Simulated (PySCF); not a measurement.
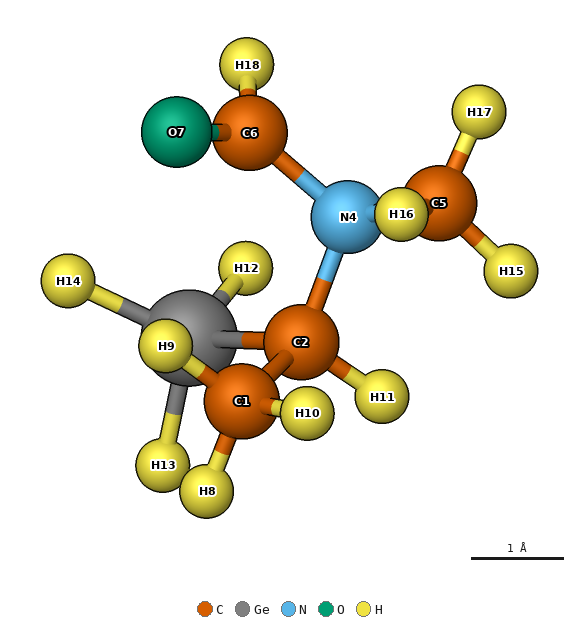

Fig. 1: The input geometry (ball-and-stick view, seen at a tilt; atoms are numbered from 1 in the order of the input). Sticks mark near contacts. Bond lengths as drawn: C–C 1.52 Å, C–Ge 1.99 Å, C–H 1.09 to 1.11 Å, C–N 1.42 to 1.46 Å, C–O 1.19 Å and Ge–H 1.49 to 1.50 Å.

**Single-point calculation of C₄H₁₁GeNO**

The run: single-point calculation of C₄H₁₁GeNO, SMILES C[C@@H]([GeH3])N(C)C=O. Method and program: CAM-B3LYP/pcSseg-1 single-point energy, gas phase (PySCF 2.14.0).

The run did not end well. The geometry comes from this level: GFN2-xTB.

The input:
```
{"job": {"kind": "sp", "xc": "CAM-B3LYP", "basis": "pcSseg-1", "scf": {"max_cycle": 2}, "pop": false}, "charge": 0, "multiplicity": 1}
C      0.075630    -1.376920    -0.944270
C      0.234826    -0.588993     0.351540
Ge     2.104163     0.036398     0.627670
N     -0.624045     0.586506     0.512345
C     -2.052934     0.309472     0.442850
C     -0.254816     1.613798    -0.395273
O     -0.285814     1.554325    -1.586448
H      0.810652    -2.181449    -0.962847
H      0.246445    -0.734823    -1.806491
H     -0.916974    -1.816853    -1.027105
H     -0.020497    -1.243298     1.195143
H      2.192981     0.918624     1.829424
H      3.020736    -1.129148     0.838587
H      2.638625     0.791148    -0.546270
H     -2.279087    -0.497497     1.138185
H     -2.391437     0.030330    -0.561617
H     -2.589876     1.205216     0.756826
H      0.091421     2.523162     0.137752
```

The first line tells a small driver script what to run in PySCF; the rest is the geometry in Å.

Hardware: 1 CPU thread, shared host.

Launch command:
```bash
OMP_NUM_THREADS=1 python <driver script> task.json out
```

Output:
```
final grid: 139168 points
cycle   1  E = -2365.5379722575  dE =  3.185e-01  |g| = 1.177e+00  |ddm| = 3.736e+00
cycle   2  E = -2365.3117636074  dE =  2.262e-01  |g| = 1.612e+00  |ddm| = 1.544e+00
SCF not converged, last energy = -2365.3117636074
```

Outcome:

```json
{"quantity": "outcome", "value": "not converged"}
{"quantity": "total energy", "value": "−2365.311764 hartree"}
{"quantity": "HOMO", "value": "−5.55 eV"}
{"quantity": "LUMO", "value": "0.75 eV"}
{"quantity": "dipole moment", "value": "3.77 D"}
{"quantity": "wall time", "value": "8.5 s"}
{"quantity": "peak memory", "value": "0.85 GiB"}
```

What went wrong:

Some settings of this run were drawn to be unusual or wrong. The run did not converge. At least one of its steps failed, so the values that rest on that step are not results.

Hardware: one thread of Arm Neoverse V1. The machine was shared with other jobs.
